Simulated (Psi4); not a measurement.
**CH2BCl2F (SMILES FB(Cl)CCl): B3LYP/6-31G(d) (spherical functions)**

What is the vertical ionisation energy of CH2BCl2F at B3LYP/6-31G* (spherical functions)? 

The results are computed with Psi4 1.11.

**1. Starting point**

CH2BCl2F has 7 atoms, charge 0, and is taken as a singlet. SMILES: `FB(Cl)CCl`. The coordinates come from a PBE0-D4/def2-TZVP relaxation. This is one conformer, not always the lowest.

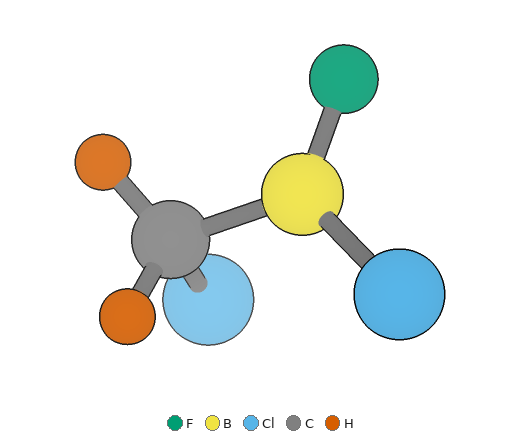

The structure, seen from a chosen angle (fluorine teal, boron yellow, chlorine blue, carbon grey, hydrogen orange).

**2. Energy and gradient at B3LYP/6-31G(d) (spherical functions)**

The input, input.json:

```json
{
 "schema_name": "qcschema_input",
 "schema_version": 1,
 "molecule": {
  "schema_name": "qcschema_molecule",
  "schema_version": 2,
  "symbols": ["F", "B", "Cl", "C", "Cl", "H", "H"],
  "geometry": [2.73896905, -1.45168761, 1.925064, 0.6706638, -1.41143644, 0.54820955, -0.46959694, -4.27777303, -0.63022366, -0.67406531, 1.16426027, -0.04006219, 0.91595025, 2.27485231, -2.82211699, -0.3960866, 2.57815335, 1.4303337, -2.67018301, 0.99512978, -0.49756489],
  "molecular_charge": 0,
  "molecular_multiplicity": 1,
  "fix_symmetry": "c1"
 },
 "driver": "gradient",
 "model": {
  "method": "b3lyp",
  "basis": "6-31G*"
 },
 "keywords": {
  "puream": true,
  "e_convergence": 1e-09,
  "d_convergence": 1e-08,
  "scf_type": "pk",
  "dft_radial_points": 99,
  "dft_spherical_points": 590
 }
}
```

The run is started by

```sh
$ psi4 --qcschema input.json -n 1 --memory 2200MB
```

stdout:

```text
[...]
  Running in c1 symmetry.
[...]
  Nuclear repulsion =  251.699498220549771
[...]
  Multiplicity = 1
[...]
  Nalpha       = 28
  Nbeta        = 28
[...]
    Number of basis functions: 82
[...]
   @RKS iter   1: -1084.36201089208635   -1.78068e-01   6.38777e-03 ADIIS/DIIS
[...]
   @RKS iter  11: -1084.49175689470417   -1.13687e-11   9.92055e-09 DIIS
[...]
    Orbital Energies [Eh]
    ---------------------
    Doubly Occupied:
       1A   -101.537196     2A   -101.534865     3A    -24.727677
       4A    -10.239017     5A     -9.472023     6A     -9.467173
       7A     -7.232287     8A     -7.230656     9A     -7.227405
      10A     -7.225529    11A     -7.220431    12A     -7.220015
      13A     -6.866289    14A     -1.239737    15A     -0.875105
      16A     -0.852841    17A     -0.693932    18A     -0.572494
      19A     -0.504038    20A     -0.493301    21A     -0.480936
      22A     -0.452825    23A     -0.432022    24A     -0.387659
      25A     -0.355210    26A     -0.338598    27A     -0.312757
      28A     -0.304076
[...]
  @RKS Final Energy: -1084.49175689470417
   => Energetics <=
    Nuclear Repulsion Energy =            251.6994982205497706
    One-Electron Energy =               -1996.9731123150381791
    Two-Electron Energy =                 723.1165346556856548
    DFT Exchange-Correlation Energy =     -62.3346774559012644
    Empirical Dispersion Energy =           0.0000000000000000
    VV10 Nonlocal Energy =                  0.0000000000000000
    Total Energy =                      -1084.4917568947041673
[...]
 Multipole Moments:
 ------------------------------------------------------------------------------------
     Multipole            Electronic (a.u.)      Nuclear  (a.u.)        Total (a.u.)
 ------------------------------------------------------------------------------------
 L = 1.  Multiply by 2.5417464519 to convert [e a0] to [Debye]
 Dipole X            :          2.4158582           -2.8937503           -0.4778921
 Dipole Y            :         -3.1020629            3.3574661            0.2554031
 Dipole Z            :          0.2730580            0.2293251            0.5023831
 Magnitude           :                                                    0.7389184
[...]
  -Total Gradient:
     Atom            X                  Y                   Z
    ------   -----------------  -----------------  -----------------
       1       -0.005281927141    -0.000014985024    -0.003528729448
       2        0.001016413243    -0.001860534648    -0.001763706979
       3        0.002784151306     0.006858585955     0.002655867145
       4        0.004473338744     0.002264458184    -0.006499824834
       5       -0.005811302999    -0.005797423860     0.011314223836
       6        0.000537688869    -0.001069459163    -0.001744946228
       7        0.002296215835    -0.000358158841    -0.000421566531
[...]
```

The result, in JSON:

```text
{
 "driver": "gradient",
 "model": {
  "method": "b3lyp",
  "basis": "6-31G*"
 },
 "success": true,
 "return_result": [-0.005281927141269738, -1.4985024187915905e-05, -0.00352872944823715, 0.00101641324273255, -0.0018605346481486706, -0.0017637069791165, 0.0027841513063308204, 0.006858585955267477, 0.0026558671450633287, 0.004473338743693524, 0.0022644581841297882, -0.006499824834012522, -0.005811302999151301, -0.0057974238596736685, 0.01131422383572489, 0.0005376888691201107, -0.0010694591627575523, -0.0017449462283182782, 0.0022962158348111827, -0.00035815884101789153, -0.00042156653121565996],
 "properties": {
  "calcinfo_nbasis": 82,
  "calcinfo_nmo": 82,
  "calcinfo_nalpha": 28,
  "calcinfo_nbeta": 28,
  "calcinfo_natom": 7,
  "nuclear_repulsion_energy": 251.69949822054977,
  "return_energy": -1084.4917568947042,
  "return_gradient": [-0.005281927141269738, -1.4985024187915905e-05, -0.00352872944823715, 0.00101641324273255, -0.0018605346481486706, -0.0017637069791165, 0.0027841513063308204, 0.006858585955267477, 0.0026558671450633287, 0.004473338743693524, 0.0022644581841297882, -0.006499824834012522, -0.005811302999151301, -0.0057974238596736685, 0.01131422383572489, 0.0005376888691201107, -0.0010694591627575523, -0.0017449462283182782, 0.0022962158348111827, -0.00035815884101789153, -0.00042156653121565996],
  "scf_one_electron_energy": -1996.9731123150382,
  "scf_two_electron_energy": 723.1165346556857,
  "scf_xc_energy": -62.334677455901264,
  "scf_dipole_moment": [-0.47789211598866466, 0.25540310619334106, 0.5023830873719604],
  "scf_total_energy": -1084.4917568947042,
  "scf_total_gradient": [-0.005281927141269738, -1.4985024187915905e-05, -0.00352872944823715, 0.00101641324273255, -0.0018605346481486706, -0.0017637069791165, 0.0027841513063308204, 0.006858585955267477, 0.0026558671450633287, 0.004473338743693524, 0.0022644581841297882, -0.006499824834012522, -0.005811302999151301, -0.0057974238596736685, 0.01131422383572489, 0.0005376888691201107, -0.0010694591627575523, -0.0017449462283182782, 0.0022962158348111827, -0.00035815884101789153, -0.00042156653121565996],
  "scf_iterations": 11
 }
}
```

Run time: 15 s. Hardware: 1 thread of Intel Xeon 6975P-C (Granite Rapids), shared host; peak memory 1 GiB.

**3. The doublet cation, same level**

The input, run.py:

```python
import psi4

psi4.set_memory(2200000000)
psi4.set_num_threads(1)
psi4.set_output_file('ch2bcl2f.out', False)

geom = psi4.geometry("""
1 2
F      1.449400    -0.768200     1.018700
B      0.354900    -0.746900     0.290100
Cl    -0.248500    -2.263700    -0.333500
C     -0.356700     0.616100    -0.021200
Cl     0.484700     1.203800    -1.493400
H     -0.209600     1.364300     0.756900
H     -1.413000     0.526600    -0.263300
symmetry c1
no_reorient
no_com
""")

psi4.set_options({
    'reference': 'uks',
    'puream': True,
    'e_convergence': 1e-09,
    'd_convergence': 1e-08,
    'scf_type': 'pk',
    'dft_radial_points': 99,
    'dft_spherical_points': 590,
    'maxiter': 100,
})

result = psi4.gradient('b3lyp/6-31G*')
print('gradient / Eh bohr^-1')
print(result.np.round(6))
for k, v in sorted(psi4.core.scalar_variables().items()):
    print(f'{k:45s} {v:18.10f}')
```

The run is started by

```sh
$ python run.py
```

ch2bcl2f.out:

```text
[...]
  Running in c1 symmetry.
[...]
  Nuclear repulsion =  251.699498113820738
[...]
  Multiplicity = 2
[...]
  Nalpha       = 28
  Nbeta        = 27
[...]
    Number of basis functions: 82
[...]
   @UKS iter   1: -1083.94758251793041    2.36360e-01   6.46387e-03 DIIS/ADIIS
[...]
   @UKS iter  19: -1084.09390174519058   -7.04858e-12   5.05490e-09 DIIS
[...]
   @S^2 Observed:                7.532795272E-01
[...]
    Orbital Energies [Eh]
    ---------------------
    Alpha Occupied:
       1A   -101.834135     2A   -101.779205     3A    -24.934404
       4A    -10.492189     5A     -9.763284     6A     -9.711845
       7A     -7.527021     8A     -7.522969     9A     -7.512718
      10A     -7.472945    11A     -7.468594    12A     -7.464946
      13A     -7.102974    14A     -1.442980    15A     -1.149578
      16A     -1.088131    17A     -0.950240    18A     -0.780988
      19A     -0.733762    20A     -0.724639    21A     -0.701352
      22A     -0.680131    23A     -0.670756    24A     -0.627915
      25A     -0.586867    26A     -0.575428    27A     -0.570810
      28A     -0.565602
    Alpha Virtual:
[...]
  @UKS Final Energy: -1084.09390174519058
   => Energetics <=
    Nuclear Repulsion Energy =            251.6994981138207379
    One-Electron Energy =               -1983.2928179133623416
    Two-Electron Energy =                 709.5256144964344003
    DFT Exchange-Correlation Energy =     -62.0261964420834317
    Empirical Dispersion Energy =           0.0000000000000000
    VV10 Nonlocal Energy =                  0.0000000000000000
    Total Energy =                      -1084.0939017451905784
[...]
 Multipole Moments:
 ------------------------------------------------------------------------------------
     Multipole            Electronic (a.u.)      Nuclear  (a.u.)        Total (a.u.)
 ------------------------------------------------------------------------------------
 L = 1.  Multiply by 2.5417464519 to convert [e a0] to [Debye]
 Dipole X            :        -28.7254658           28.4813852           -0.2440806
 Dipole Y            :         43.7830145          -43.6131782            0.1698363
 Dipole Z            :         37.2024166          -37.9307718           -0.7283551
 Magnitude           :                                                    0.7867152
[...]
  -Total Gradient:
     Atom            X                  Y                   Z
    ------   -----------------  -----------------  -----------------
       1        0.011623049292    -0.008242674414     0.006705525461
       2       -0.036293680757     0.040560410818    -0.020596755733
       3        0.005866794584    -0.006653828451     0.001193160544
       4        0.020980345799    -0.032853568049     0.028758790607
       5        0.003146633200     0.002285745057    -0.008476931288
       6       -0.007833711791     0.001923703964    -0.009005924146
       7        0.002525215133     0.003002370376     0.001433239653
[...]
```

The script printed:

```text
gradient / Eh bohr^-1
[[ 0.011623 -0.008243  0.006706]
 [-0.036294  0.04056  -0.020597]
 [ 0.005867 -0.006654  0.001193]
 [ 0.02098  -0.032854  0.028759]
 [ 0.003147  0.002286 -0.008477]
 [-0.007834  0.001924 -0.009006]
 [ 0.002525  0.003002  0.001433]]
CURRENT ENERGY                                  -1084.0939017452
CURRENT REFERENCE ENERGY                        -1084.0939017452
DD SOLVATION ENERGY                                 0.0000000000
DFT FUNCTIONAL TOTAL ENERGY                     -1084.0939017452
DFT TOTAL ENERGY                                -1084.0939017452
DFT VV10 ENERGY                                     0.0000000000
DFT XC ENERGY                                     -62.0261964421
GRID ELECTRONS ALPHA                               27.9999999237
GRID ELECTRONS BETA                                26.9999999431
GRID ELECTRONS TOTAL                               54.9999998668
NUCLEAR REPULSION ENERGY                          251.6994981138
ONE-ELECTRON ENERGY                             -1983.2928179134
PCM POLARIZATION ENERGY                             0.0000000000
PE ENERGY                                           0.0000000000
SCF ITERATION ENERGY                            -1084.0939017452
SCF ITERATIONS                                     19.0000000000
SCF TOTAL ENERGY                                -1084.0939017452
TWO-ELECTRON ENERGY                               709.5256144964
XC GRID RADIAL POINTS                              99.0000000000
XC GRID SPHERICAL POINTS                          590.0000000000
XC GRID TOTAL POINTS                           380290.0000000000
```

Run time: 26 s. Hardware: 1 thread of Intel Xeon 6975P-C (Granite Rapids), shared host; peak memory 1 GiB.

**4. Results**

At B3LYP/6-31G* (spherical functions):

| quantity | value |
| --- | --- |
| singlet CH2BCl2F: total energy | -1084.49176 Eh |
| singlet CH2BCl2F: dipole moment | 1.88 D |
| singlet CH2BCl2F: HOMO energy | -8.27 eV |
| singlet CH2BCl2F: LUMO energy | -1.30 eV |
| singlet CH2BCl2F: HOMO–LUMO gap | 6.97 eV |
| singlet CH2BCl2F: largest force on an atom | 0.719 eV/Å |
| doublet cation: total energy | -1084.09390 Eh |
| doublet cation: HOMO energy (highest over α and β) | -14.82 eV |
| doublet cation: LUMO energy (lowest over α and β) | -13.31 eV |
| doublet cation: ⟨S²⟩ | 0.753 |
| doublet cation: largest force on an atom | 2.992 eV/Å |
| vertical ionisation energy (to the doublet cation) | 10.826 eV |

In words: Removing an electron at fixed nuclei costs 10.83 eV (250 kcal/mol). The largest force (singlet CH2BCl2F) is 0.72 eV/Å: the shape isn't a stationary point for this species at this level. −ε(HOMO) before ionisation, 8.27 eV, is 2.55 eV below this ionisation energy.
